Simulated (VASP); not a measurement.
# Cu: a series in biaxial strain in the (111) plane

How do stress and energy of Cu follow biaxial strain in the (111) plane?

Calculated with VASP 6.6.1; PBEsol; plane waves and PAW (Cu), in the first sound run; inputs show where later runs differ.

### 1. The starting structure

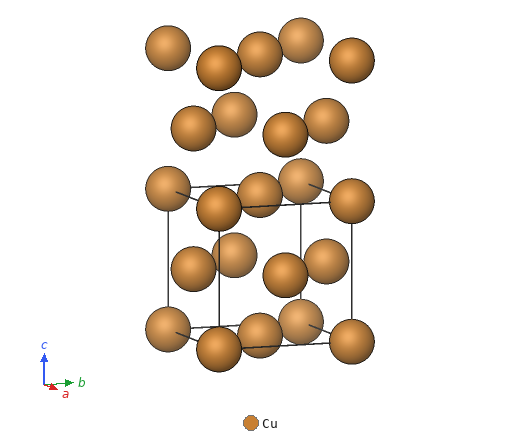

The cell as given, slightly off an axis (copper orange). 1×1×2 cells are drawn. This picture shows the conventional cell, with its axes. Some periodic images of atoms are drawn too.

Structure file:

```cif
data_structure
_symmetry_space_group_name_H-M 'P 1'
_symmetry_Int_Tables_number 1
_cell_length_a 2.5527
_cell_length_b 2.5527
_cell_length_c 2.5527
_cell_angle_alpha 60.000
_cell_angle_beta 60.000
_cell_angle_gamma 60.000
_cell_volume 11.76
loop_
_atom_site_label
_atom_site_type_symbol
_atom_site_fract_x
_atom_site_fract_y
_atom_site_fract_z
_atom_site_occupancy
Cu1 Cu 0.00000 0.00000 0.00000 1
```

### 2. Relax the crystal, PBEsol

The series starts from the cell that this level prefers, so that zero strain is near zero stress.

This step took 2 runs in a row; the last is shown.

Level: PBEsol; plane waves and PAW (Cu).

The input, INCAR:

```
SYSTEM = Cu
PREC = Accurate
ENCUT = 450
EDIFF = 1E-07
NELM = 120
ISMEAR = 1
SIGMA = 0.15
LREAL = .FALSE.
ALGO = Normal
GGA = PS
NBANDS = 11
LASPH = .TRUE.
LORBIT = 11
LWAVE = .FALSE.
LCHARG = .FALSE.
KPAR = 8
IBRION = 2
NSW = 40
ISIF = 3
EDIFFG = -0.005
POTIM = 0.4
```

The input, POSCAR:

```
Cu
1.0
    0.0000000000      1.7821378959      1.7821378959
    1.7821378959      0.0000000000      1.7821378959
    1.7821378959      1.7821378959      0.0000000000
Cu
1
Direct
    0.0000000000      0.0000000000      0.0000000000
```

The input, KPOINTS:

```
Automatic mesh
0
Gamma
28 28 28
0 0 0
```

PAW data sets: Cu (PBE family, release 64).

Command:

```
$ mpirun -np 8 vasp_std
```

The program printed:

```text
[banner, memory and clock lines left out]
running    8 mpi-ranks, on    1 nodes
[...]
|                                                                             |
|           W    W    AA    RRRRR   N    N  II  N    N   GGGG   !!!           |
|           W    W   A  A   R    R  NN   N  II  NN   N  G    G  !!!           |
|           W    W  A    A  R    R  N N  N  II  N N  N  G       !!!           |
|           W WW W  AAAAAA  RRRRR   N  N N  II  N  N N  G  GGG   !            |
|           WW  WW  A    A  R   R   N   NN  II  N   NN  G    G                |
|           W    W  A    A  R    R  N    N  II  N    N   GGGG   !!!           |
|                                                                             |
|     For optimal performance we recommend to set                             |
|       NCORE = 2 up to number-of-cores-per-socket                            |
|     NCORE specifies how many cores store one orbital (NPAR=cpu/NCORE).      |
|     This setting can greatly improve the performance of VASP for DFT.       |
[...]
DAV:   4    -0.540699069753E+01   -0.56371E-02   -0.56364E-02 15199   0.242E+00
[...]
DAV:  10    -0.430815139543E+01   -0.80944E-05   -0.31757E-05 18991   0.934E-02    0.587E-03
DAV:  11    -0.430815249914E+01   -0.11037E-05   -0.52874E-07 15954   0.127E-02    0.335E-04
DAV:  12    -0.430815250545E+01   -0.63142E-08   -0.94932E-09  8323   0.172E-03
   1 F= -.43081525E+01 E0= -.43082761E+01  d E =-.430815E+01
[...]
N       E                     dE             d eps       ncg     rms          rms(c)
DAV:   1    -0.430832403880E+01   -0.17154E-03   -0.28853E-03 16134   0.121E+00    0.107E-01
DAV:   2    -0.430821062881E+01    0.11341E-03   -0.22818E-03 15837   0.935E-01    0.418E-02
DAV:   3    -0.430815981762E+01    0.50811E-04   -0.34739E-04 15830   0.376E-01    0.150E-02
DAV:   4    -0.430815522666E+01    0.45910E-05   -0.55300E-06 16698   0.245E-02    0.524E-04
DAV:   5    -0.430815518311E+01    0.43551E-07   -0.32640E-08  9666   0.187E-03
   2 F= -.43081552E+01 E0= -.43082790E+01  d E =-.267766E-05
 trial-energy change:   -0.000003  1 .order   -0.000002   -0.000006    0.000002
 step:   0.8296(harm=  0.7831)  dis= 0.00000  next Energy=    -4.308155 (dE=-0.282E-05)
 reached required accuracy - stopping structural energy minimisation
```

The job ended after 27 s (8 MPI ranks of AMD EPYC 7R43, shared host; peak memory 1.1 GiB).

The logs omit lines about the potential files and the build; timing stands in the text.

From OUTCAR (step 2):

```text
  Total        0.0020279      0.0020279      0.0020279     -0.0000000      0.0000000     -0.0000000
  in kB        0.2872544      0.2872544      0.2872544     -0.0000000      0.0000000     -0.0000000
  external PRESSURE =       0.2872544 kB  Pullay stress =       0.0000000 kB

 POSITION                                       TOTAL-FORCE (eV/Angst)
 -----------------------------------------------------------------------------------
      0.00000      0.00000     -0.00000         0.000000      0.000000      0.000000
 -----------------------------------------------------------------------------------
    total drift:                                0.000000     -0.000000      0.000000

  FREE ENERGIE OF THE ION-ELECTRON SYSTEM (eV)
  ---------------------------------------------------
  free  energy   TOTEN  =        -4.3081551831 eV

  energy  without entropy=       -4.3085265713  energy(sigma->0) =       -4.30827898

 reached required accuracy - stopping structural energy minimisation

[... 3 further parts left out ...]
[key lines of the parts left out:]
E-fermi :   7.9510
```

Read from the output:

- energy(sigma→0) of the program: -4.3083 eV
- stress, compression positive: 0.03 along [111], 0.03 across it (mean), GPa
- volume: 11.311 Å³
- ionic steps: 2

### 3. Strain along the normal, PBEsol

One member in full: the plane is strained by 1 %, and the strain along the normal is moved by secant steps until the normal stress is under 0.012 GPa or five steps are spent; the atoms relax at each step.

This step took 3 runs, each at a new trial strain with the atoms of the one before; the last is shown.

Level: PBEsol; plane waves and PAW (Cu).

Changes to INCAR since step 2:

```diff
@@ -15,7 +15,7 @@
 LCHARG = .FALSE.
-KPAR = 8
-IBRION = 2
-NSW = 40
-ISIF = 3
-EDIFFG = -0.005
-POTIM = 0.4
+KPAR = 2
+IBRION = 1
+NSW = 25
+ISIF = 2
+EDIFFG = -0.004
+POTIM = 0.3
```

The input, POSCAR:

```
Cu
1.0
   -0.0195565670      1.7798941380      1.7798941380
    1.7798941380     -0.0195565670      1.7798941380
    1.7798941380      1.7798941380     -0.0195565670
Cu
1
Direct
    0.0000000000      0.0000000000      0.0000000000
```

KPOINTS is that of step 2.

Command:

```
$ mpirun -np 2 vasp_std
```

The program printed:

```text
[banner, memory and clock lines left out]
running    2 mpi-ranks, on    1 nodes
[...]
[... a notice as in an earlier step ...]

 LDA part: xc-table for (Slater+PW92), standard interpolation
 POSCAR, INCAR and KPOINTS ok, starting setup
[...]
entering main loop
       N       E                     dE             d eps       ncg     rms          rms(c)
DAV:   1     0.366916695005E+02    0.36692E+02   -0.50352E+03 49315   0.151E+03
DAV:   2    -0.448253728063E+01   -0.41174E+02   -0.38200E+02 45977   0.191E+02
DAV:   3    -0.539538764002E+01   -0.91285E+00   -0.90749E+00 51310   0.356E+01
DAV:   4    -0.540091685835E+01   -0.55292E-02   -0.55285E-02 49783   0.240E+00
[...]
DAV:  10    -0.430662419437E+01   -0.69885E-05   -0.34861E-05 63498   0.997E-02    0.578E-03
DAV:  11    -0.430662527037E+01   -0.10760E-05   -0.49302E-07 52109   0.119E-02    0.371E-04
DAV:  12    -0.430662526602E+01    0.43513E-08   -0.10263E-08 27336   0.183E-03
   1 F= -.43066253E+01 E0= -.43067336E+01  d E =-.430663E+01
 BRION: g(F)=  0.113E-61 g(S)=  0.000E+00
 reached required accuracy - stopping structural energy minimisation
```

Run time: 2.9 min. Hardware: 2 MPI ranks; peak memory 0.54 GiB; 5.8 min of CPU time.

Parts of OUTCAR (step 3):

```text
  Total       -0.1497840     -0.1497840     -0.1497840      0.0748966      0.0748966      0.0748966
  in kB      -20.9345816    -20.9345816    -20.9345816     10.4679413     10.4679413     10.4679413
  external PRESSURE =     -20.9345816 kB  Pullay stress =       0.0000000 kB

 POSITION                                       TOTAL-FORCE (eV/Angst)
 -----------------------------------------------------------------------------------
      0.00000      0.00000      0.00000         0.000000      0.000000      0.000000
 -----------------------------------------------------------------------------------
    total drift:                                0.000000     -0.000000      0.000000

  FREE ENERGIE OF THE ION-ELECTRON SYSTEM (eV)
  ---------------------------------------------------
  free  energy   TOTEN  =        -4.3066252660 eV

  energy  without entropy=       -4.3069503507  energy(sigma->0) =       -4.30673363

[... 1 part as in an earlier step ...]

[... 3 further parts left out ...]
[key lines of the parts left out:]
E-fermi :   7.7815
```

Read from the output:

- energy(sigma→0) of the program: -4.3067 eV
- stress, compression positive: 0.00 along [111], -3.14 across it (mean), GPa
- ionic steps: 1

### 4. The table

The other members went through these steps as far as the tables show, with the same cutoff and, step by step, the same mesh; 26 runs are not shown. The session took 2.3 core hours (wall time by ranks) on a shared machine.

```csv
in-plane strain (%),strain along the normal (%),"in-plane stress, tension positive (GPa)",energy above the unstrained row (meV/atom)
-2.000,1.319,-7.759,12.174
-1.500,0.982,-5.664,7.053
-1.000,0.652,?,?
-0.500,0.332,-1.799,1.028
0,0.015,-0.023,0.000
0.500,-0.313,1.620,0.195
1.000,-0.647,3.140,1.496
1.500,-0.988,4.545,3.863
2.000,-1.333,5.858,7.207
```

### 5. Stress from the known rows

Fitting a parabola to the 8 known rows (e: strain in %) gives stress = − 0.2310 e² + 3.404 e − 0.03153 in GPa; the residuals are 0.0067 GPa r.m.s.

For the withheld row, e = -1, the fit gives -3.667 GPa.

### 6. Checking the prediction

The calculation gives -3.680 GPa, so the prediction is 0.013 GPa too high, within twice the residual of the fit.

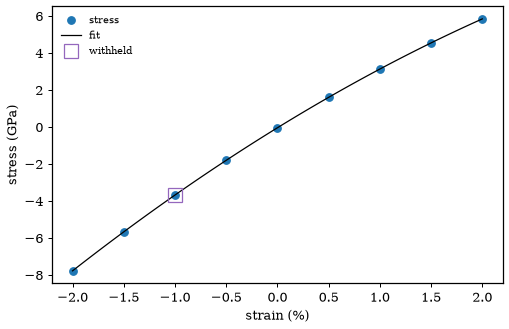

The rows, the fit and the withheld row.

Slopes at zero strain, from cubics through all rows: strain ratio -0.646, stress over strain 341 GPa.

### 7. Summary of results

| Item | Value |
| --- | --- |
| error of the predicted stress | 0.013 GPa |
| ratio of normal to in-plane strain | -0.646 |
| biaxial modulus | 341 GPa |

**Reading.** As a check, the curvature of the energy gives 344 GPa for the same modulus (energy per volume = M × strain²), 1 % from the slope of the stress. The energy also has a linear term worth 0.58 GPa that the stress column lacks, a mark of the finite basis or of the smearing. These are static values: temperature and zero-point motion are left out. In a metal the slopes also depend on mesh and smearing, which were held through the series.

[Lines on the potential files, build, host, timing and source positions are cut from VASP's logs without a mark.]

[Logs are printed without paths, hosts, clocks, repeated set-up lines and the standing remarks that a program may print on its own settings, such as how far it seeks lower states.]

[Hosts, paths, dates, database ids (printed as entryN), source tags and the programs' standing remarks are cut or masked in the printed files.]

[In band tables of VASP the shares of atoms and orbitals are scaled to a sum of 1 inside the atoms' spheres.]
